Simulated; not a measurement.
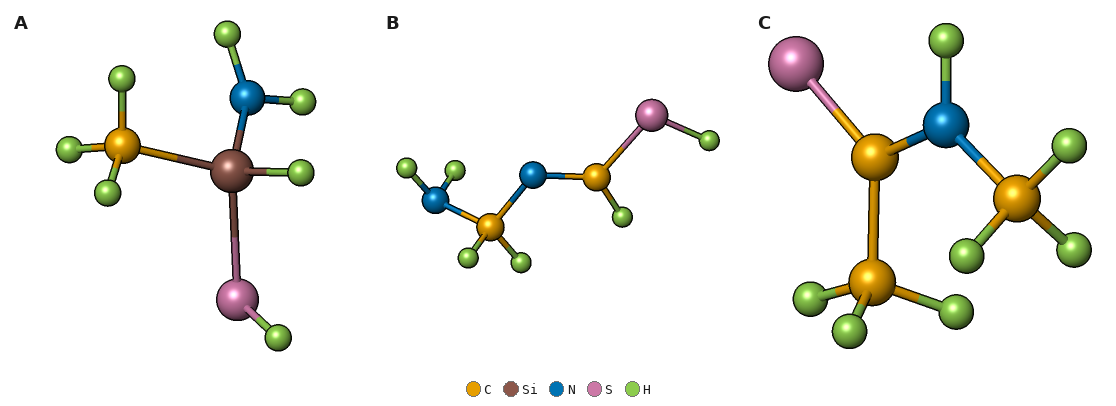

Figure made from data computed with an electronic-structure code.

```xyz
12
charge 0, multiplicity 1
C    -1.4134   -0.3062    0.4448
N    -0.4358    0.7510    0.5135
C     0.7977    0.7307   -0.0077
C     1.1943   -0.5378   -0.6974
S     1.8067    2.0296    0.1147
H    -2.2843   -0.0110    1.0280
H    -1.7413   -0.4966   -0.5819
H    -1.0287   -1.2399    0.8627
H    -0.6884    1.6156    0.9658
H     2.1957   -0.4349   -1.1034
H     0.4980   -0.7763   -1.5076
H     1.1765   -1.3793    0.0027
```

> Which panel shows the molecule in this file?

C. The file holds C3H7NS, `CNC(C)=S`.

Time and hardware: of two of the runs behind this (inputs of 11 atoms), the shorter took 9 s of wall time and the longer 17 s, on 4 threads of Arm Neoverse V2. The hosts were shared with other jobs. The program was a development build.
